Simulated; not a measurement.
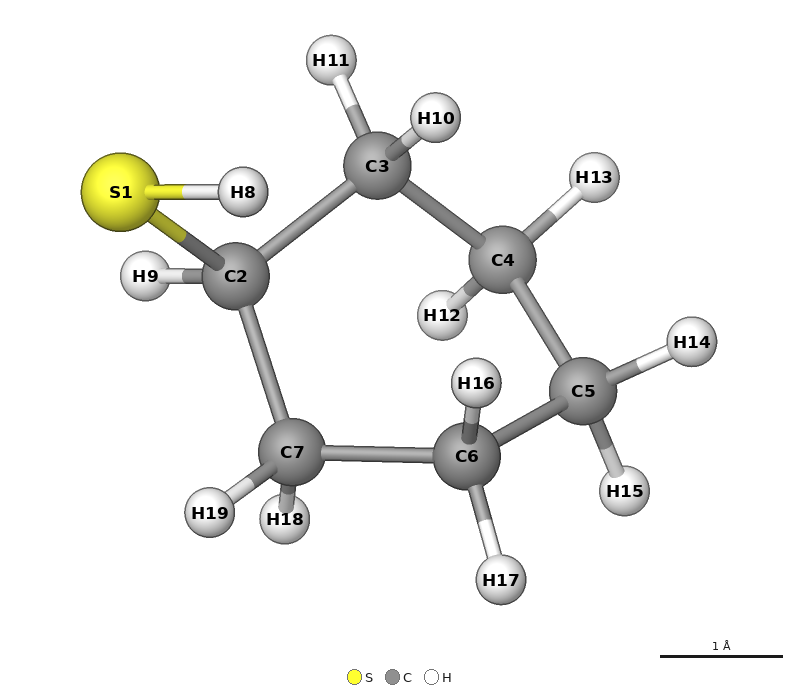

The atoms are numbered. Computed geometry: PBE0-D4/def2-TZVP optimisation. No frequency run is at hand to confirm it as a minimum.

List the bonds and their lengths. Leave out bonds to hydrogen.

| bond | length (Å) | order |
| --- | --- | --- |
| S1–C2 | 1.820 | single |
| C2–C3 | 1.532 | single |
| C2–C7 | 1.537 | single |
| C3–C4 | 1.522 | single |
| C4–C5 | 1.534 | single |
| C5–C6 | 1.534 | single |
| C6–C7 | 1.519 | single |

The PBE0-D4/def2-TZVP relaxation behind this took 70 s of wall time on one NVIDIA H100 GPU, with 2 threads of AMD EPYC 7R13. Shared host and GPU; development build.
